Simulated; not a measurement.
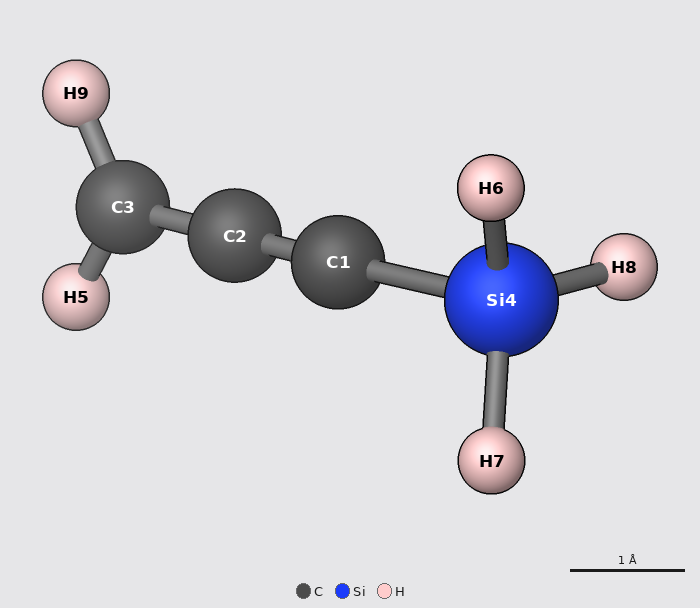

Numbered structure. The species has charge +1 and is a spin singlet. The geometry was computed by an optimisation with PBE0-D4/def2-TZVP. No frequency run is at hand to confirm it as a minimum.

What is the geometry at C2?

C2 has 2 neighbours (C1 at 1.24, C3 at 1.33 Å); the arrangement is linear.

What is the geometry at Si4?

Si4 has 4 neighbours (C1 at 1.87, H6 at 1.47, H7 at 1.47, H8 at 1.49 Å); the arrangement is tetrahedral.

How are the neighbours of atom 3 arranged?

C3 has 3 neighbours (C2 at 1.33, H5 at 1.09, H9 at 1.09 Å); the arrangement is trigonal planar.

How are the neighbours of atom 1 arranged?

C1 has 2 neighbours (C2 at 1.24, Si4 at 1.87 Å); the arrangement is linear.

Run time: the PBE0-D4/def2-TZVP run behind this (9 atoms in its input) needed 28 s (wall time) on 2 threads of Arm Neoverse V2. The host was shared with other jobs. The program was a development build.
